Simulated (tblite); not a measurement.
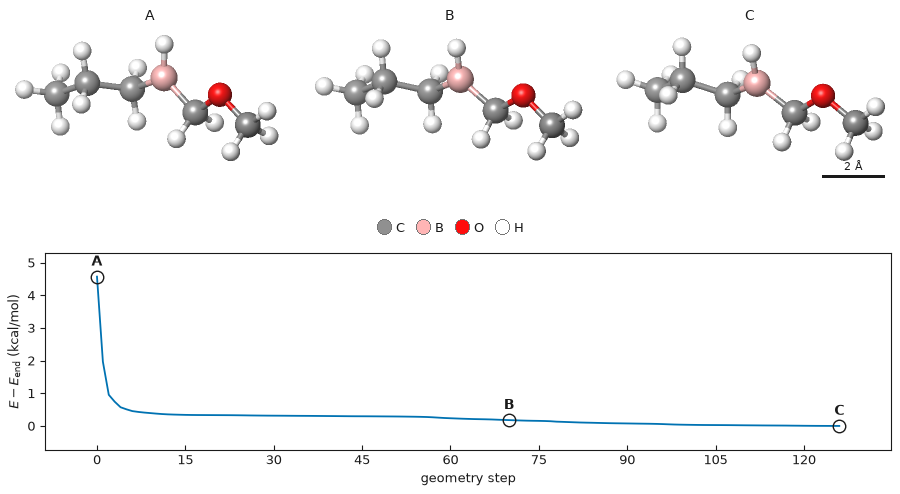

Frames of a relaxation of C$_{5}$H$_{13}$BO, marked on the history of the run. A ball-and-stick model, seen at a tilt.

Theory: tblite, GFN2-xTB geometry optimisation, gas phase. 

**Describe the path.**

The energy falls by 4.57 kcal/mol in 126 geometry steps. The atom that moves furthest after the best rigid fit is an H atom (0.71 Å). By element the largest moves are H 0.71 Å, B 0.44 Å, C 0.37 Å, O 0.11 Å. Among the contacts that change: C–H 1.118 → 1.092 Å, B–C 1.602 → 1.579 Å, C–O 1.412 → 1.401 Å, C–C 1.542 → 1.533 Å. Among the angles between lasting bonds that change: H–C–H 110.5° → 104.9°, B–C–O 108.2° → 113.8°, C–C–B 110.7° → 116.0°. Among other motions, groups turn about B–C by about 30°. From step 0 to 70: an H atom moves most (0.39 Å), energy −4.39 kcal/mol. From step 70 to 126: an H atom moves most (0.33 Å), energy −0.18 kcal/mol.

```
step  E − E(0), kcal/mol
   0                0.00
   1               -2.60
   2               -3.62
   3               -3.83
   4               -4.00
   5               -4.06
   6               -4.12
   7               -4.14
   8               -4.16
   9               -4.18
  10               -4.19
  16               -4.24
  22               -4.24
  28               -4.25
  34               -4.26
  41               -4.27
  47               -4.28
  53               -4.29
  59               -4.33
  65               -4.37
  71               -4.40
  77               -4.43
  83               -4.47
  89               -4.49
  95               -4.51
 102               -4.54
 108               -4.55
 114               -4.56
 120               -4.57
 126               -4.57
```

The GFN2-xTB geometry optimisation behind this (20 atoms in its input) needed 1.2 s (wall time) on one thread of Arm Neoverse N1, with a peak memory of 0.18 GiB. The host was shared with other jobs.
